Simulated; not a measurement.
C$_{9}$H$_{7}$NO$_{2}$RuS (charge +1, doublet)

```
atom    x (Å)    y (Å)    z (Å)
  Ru   0.5622   0.4805  -0.8091
   C  -0.7753  -0.2140   0.9493
   C  -2.0575  -0.9640   0.9121
   C   0.5509  -0.7742   1.0838
   C   1.4863   0.2885   1.2307
   C   0.7704   1.5336   1.1358
   C  -0.6159   1.2137   0.9612
   H  -2.8532  -0.3927   0.4150
   H  -2.3807  -1.1503   1.9517
   H  -1.9463  -1.9490   0.4369
   H   0.7831  -1.8418   1.0963
   H   2.5617   0.1774   1.3841
   H   1.1941   2.5337   1.2373
   H  -1.4298   1.9374   0.8765
   C   2.2388   0.9416  -1.5842
   O   3.2585   1.2399  -1.9987
   C  -0.2756   1.7435  -1.9577
   O  -0.7965   2.5346  -2.5937
   S   0.2361  -1.2123  -2.3755
   C  -0.1227  -2.5776  -1.4786
   N  -0.3887  -3.5485  -0.8731
```

Geometry: r2SCAN-D4/def2-SVP; core potentials replace the inner electrons of Ru.

All numbers below come from an electronic-structure code, UKS PBE0-D4/def2-SVP.

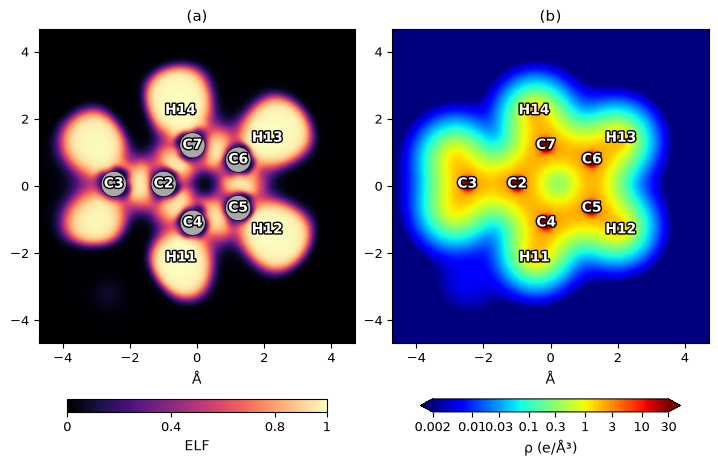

Figure 1. (a) electron localisation function; (b) electron density on the plane of atoms C4, C2 and C7. Grey discs cover the atomic cores in the ELF map.

### What does the map show?

Atoms in the plane: C and H.
C–C (1.42 Å): the density is about 2 e/Å³ at the midpoint; the ELF peaks at about 0.95 between the atoms (localised, covalent bonding).
C–H (1.09 Å): the density is about 2 e/Å³ at the midpoint; the ELF climbs to about 1 towards the hydrogen, as it does in any bond to H: a covalent bond by its length.

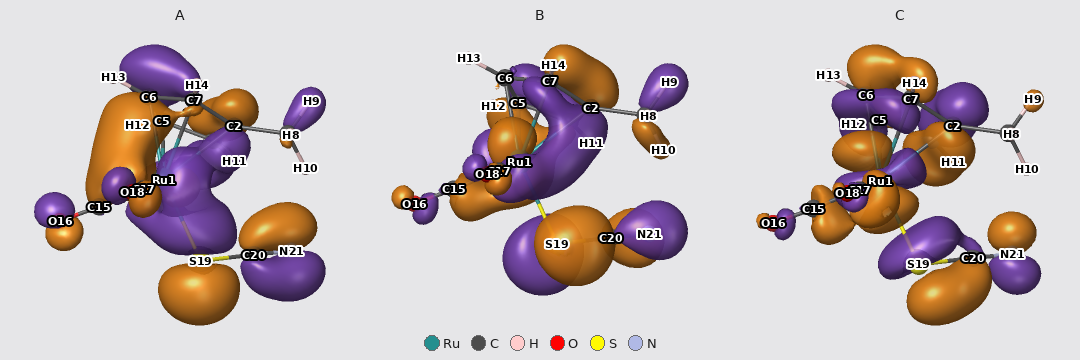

Figure 2. Three frontier orbitals at ±0.08 Å⁻³ᐟ² (orange and purple are the two phases), in no order.

### Order the three orbitals by energy and name them. All are α orbitals.

A is the HOMO−1 (α) (−12.29 eV). By Hirshfeld shares it lies mainly on S19 (about 20 %), Ru1 (about 20 %), N21 (about 15 %) and C6 (about 15 %). B is the HOMO (α) (−11.55 eV). Its weight (Hirshfeld) is mainly on Ru1 (about 30 %), S19 (about 30 %) and N21 (about 10 %). C is the LUMO (α) (−6.51 eV). Its weight (Hirshfeld) is mainly on Ru1 (about 40 %), S19 (about 15 %) and C4 (about 10 %).

### What is the gap between the highest occupied and lowest empty α orbitals?

5.04 eV between the orbital energies.

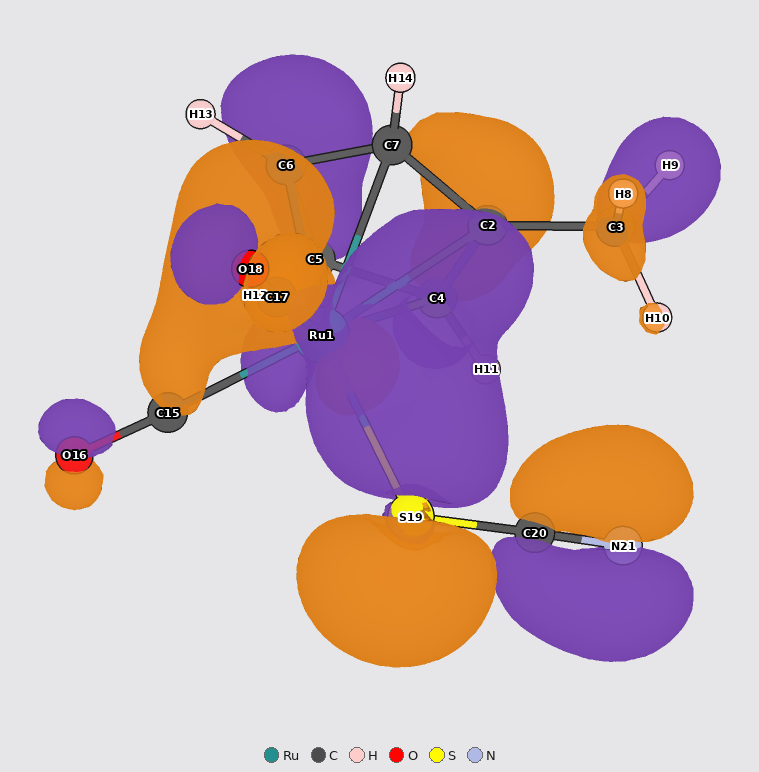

Figure 3. The HOMO (β) at ±0.08 Å⁻³ᐟ² (orange and purple are the two phases), seen across its widest extent.

### Describe this orbital and give its energy.

Its weight (Hirshfeld) is mainly on S19 (about 25 %), Ru1 (about 20 %), N21 (about 10 %), C6 (about 10 %) and C2 (about 5 %). Its energy is −12.14 eV.

Time and hardware: the PBE0-D4/def2-SVP single point behind this (21 atoms in its input) took 22 s (wall time) on 4 threads of Arm Neoverse V1. Command: `dft run in.yaml --threads 4 --pin off --events-out ev --progress --plain --max-ram 6963MiB`. The host was shared with other jobs. The program was a development build.
